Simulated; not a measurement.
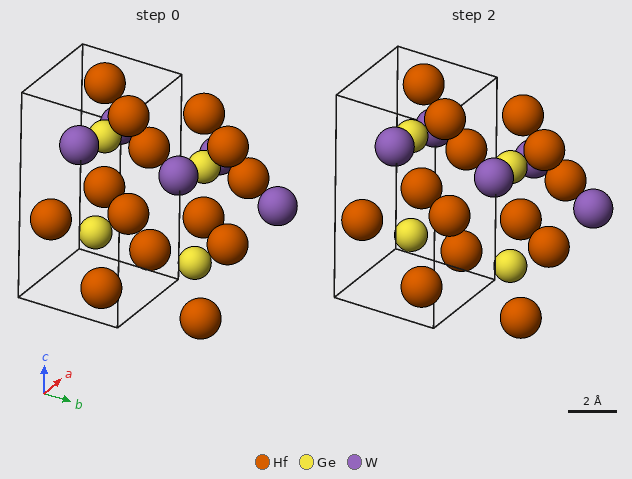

The structure of crystalline Hf$_{3}$GeW (a generated structure, set up in P1) (coarse preliminary run) before (left) and after (right) a relaxation, at one scale.

Style: spheres-only. Shown: the cell of the calculation, repeated 1 × 2 × 1 with one cell outlined, from a free direction.

Level of theory: DFT PBE, scalar-relativistic, plane waves, PAW. Settings: plane-wave cutoff 420 eV; k-point mesh 4 × 4 × 2; occupations gaussian; smearing width 0.2 eV; no spin polarisation; cell and atoms relaxed; force threshold 0.025 eV/Å; at most 60 steps.

Summarise the run.

Answer. The run was cut off at its time limit before the relaxation converged, so the last structure is only a point on the way. After 2 geometry steps the energy has fallen by 528 meV per atom. The largest force component goes from 12 to 0.94 eV/Å. Pressure: 6.75 GPa at the start and 1.47 GPa at the end. The atom that moves furthest relative to the cell is a Ge atom (0.38 Å roughly along [−2 −3 1]). By element the largest moves are Ge 0.38 Å, Hf 0.25 Å, W 0.11 Å. The drawn cell changes as follows: a 4.813 → 4.822 Å (+0.2 %), b 4.882 → 4.871 Å (−0.2 %), c 9.851 → 9.713 Å (−1.4 %), α 89.0° → 89.8°, γ 90.2° → 89.8°; the volume changes by −1.4 %. Near-neighbour distances that change, for instance: Hf–Hf 3.592 → 3.174 Å, Ge–Hf 2.089 → 2.483 Å, Hf–Hf 3.313 → 3.682 Å, Ge–Hf 2.804 → 2.455 Å. Among the angles between lasting bonds that change: Hf–Ge–Hf 179.2° → 158.2°, Hf–Ge–Hf 90.9° → 77.5°, Hf–Ge–Hf 89.2° → 101.8°. The space group stays P1 (No. 1).

Cost: the PBE cell relaxation behind this (10 atoms in its input) was stopped at its time limit after 9.5 min of wall time on one thread of Arm Neoverse N1, with a peak memory of 0.82 GiB. The command was `dft run input.yaml --threads 1 --pin off --max-ram 2560MiB --backend cpu --events-out ev --progress --plain --runs-dir out`. The host was shared with other jobs. The program was a development build.
